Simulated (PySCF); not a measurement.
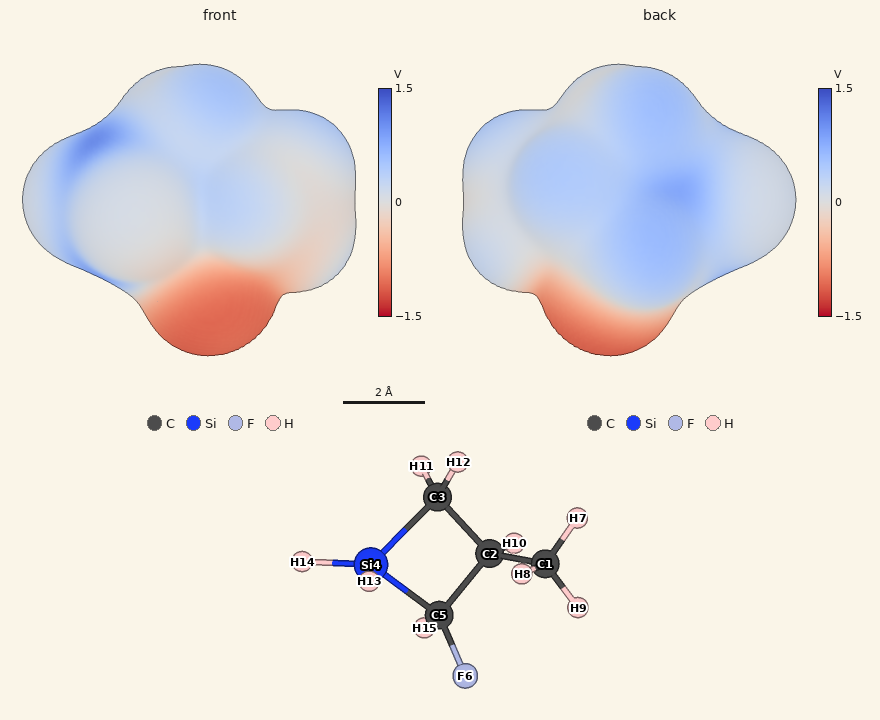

*C4H9FSi. The electrostatic potential painted on the density surface at 0.001 e/bohr³, seen from the front and from behind; red is negative and blue positive. The bare structure is drawn below in the same view.*

Geometry: GFN2-xTB.

All numbers below come from PBE0/pcSseg-1, SCF density, gas phase, non-relativistic (PySCF).

```
atom    x (Å)    y (Å)    z (Å)
   C  -1.5877   0.3211  -0.5597
   C  -0.5713   0.0762   0.5434
   C   0.6073   1.0751   0.4696
  Si   1.7418  -0.2272  -0.3512
   C   0.2289  -1.2262   0.3092
   F  -0.3933  -2.1347  -0.5284
   H  -2.0764   1.2827  -0.4153
   H  -1.0959   0.3192  -1.5304
   H  -2.3468  -0.4583  -0.5600
   H  -1.0812   0.0867   1.5108
   H   0.9380   1.3802   1.4612
   H   0.3659   1.9793  -0.0839
   H   1.8332  -0.1711  -1.8064
   H   3.0270  -0.5248   0.2763
   H   0.4062  -1.7702   1.2427
```

Which sites attract a positive test charge, and which a negative one?

Answer. A positive charge is drawn to the negative regions and a negative charge to the positive ones. The most negative region (about −1.1 V) lies over F6, the most positive (about +0.9 V) over Si4.

The PBE0/pcSseg-1 NMR shielding run behind this (15 atoms in its input) took 22 s of wall time on one thread of Arm Neoverse V1, with a peak memory of 0.73 GiB. The host was shared with other jobs.
